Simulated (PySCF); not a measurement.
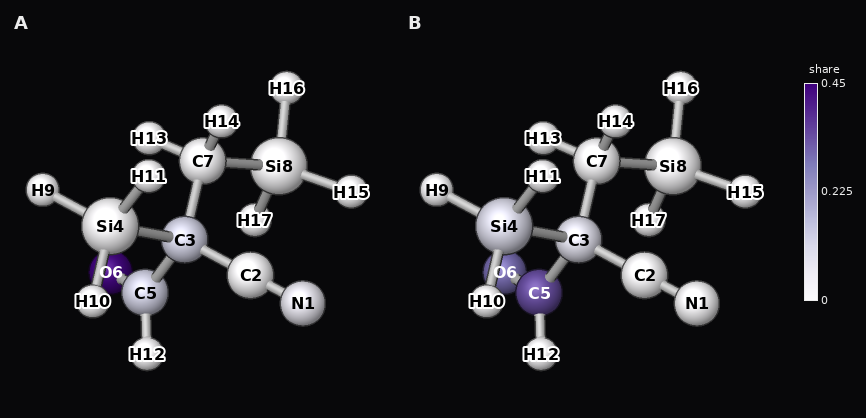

Each panel colours the atoms by their Löwdin share in one orbital (up to four of the largest shares; other atoms are shown as zero). Computed geometry: GFN2-xTB optimisation. No frequency run is at hand to confirm it as a minimum. Method: PBE0/def2-SVPD (PySCF 2.14.0).

The panels show the HOMO, LUMO, in some order. Which is which?

A: HOMO, −8.06 eV; O6 0.44, C5 0.12, C3 0.12, N1 0.06
B: LUMO, −1.68 eV; C5 0.34, O6 0.30, Si4 0.10, C3 0.09

The geometry is semi-empirical. Around Si such bond lengths and angles can be off by a tenth of an ångström or more and by several degrees, and values that hang on the shape move with them.

Timing: the TDDFT PBE0/def2-SVPD run behind this (17 atoms in its input) needed 1.9 min of wall time on one thread of Arm Neoverse V1, with a peak memory of 1 GiB. The host was shared with other jobs.
